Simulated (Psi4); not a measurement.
**Run report: ZnCl2, single-point calculation**

System: ZnCl2.
Method: LCCD/def2-SVP, RHF (Psi4 1.11).

The geometry comes from this level: GFN2-xTB.

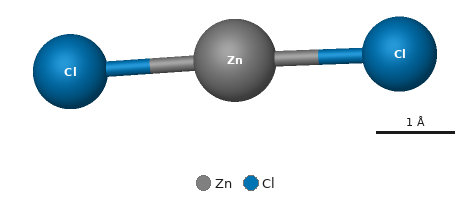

**Figure 1.** The input geometry (ball-and-stick view, seen at a tilt). Sticks mark near contacts.

## Input file (run.py)
```python
import psi4

psi4.set_memory(200000000)
psi4.set_num_threads(1)
psi4.set_output_file('output.dat', False)

with open('cl2zn.xyz') as f:
    atoms = ''.join(f.readlines()[2:])
mol = psi4.geometry('0 1\n' + atoms + '')

options = {'reference': 'rhf', 'scf_type': 'df', 'freeze_core': True, 'cc_type': 'conv'}
psi4.set_options(options)

e, wfn = psi4.energy("lccd/def2-SVP", return_wfn=True)
print(f'total energy {e:.8f} hartree = {e * 27.211386:.5f} eV')
```

## File cl2zn.xyz
```
3
Cl2Zn
Zn    -0.020200    -0.011640     0.000100
Cl    -0.007360    -0.015790     2.144600
Cl     0.027560     0.027430    -2.144700
```

Hardware: 1 thread of Intel Xeon @ 2.90GHz (Ice Lake), 16 GiB of memory available, shared host.

Command:
```bash
python run.py
```

## The program's output
```
psi4.driver.p4util.exceptions.ValidationError: set_memory(): Requested 1.91e+02 MiB (2e+02 MB); minimum 250 MiB (263 MB). Please, sir, I want some more.
```

## What the run reported

```tsv
quantity	value
outcome	refused by the program
```

## Diagnosis

Some settings of this run were drawn to be unusual or wrong (memory_mb set to 200). The program refused the input: “psi4.driver.p4util.exceptions.ValidationError: set_memory(): Requested 1.91e+02 MiB (2e+02 MB); minimum 250 MiB (263 MB). Please, sir, I want some more.”

Time and hardware: the Psi4 run behind this (3 atoms in its input) lasted 0.82 s of wall time on one thread of Intel Xeon Platinum 8375C (Ice Lake). The machine was shared with other jobs.
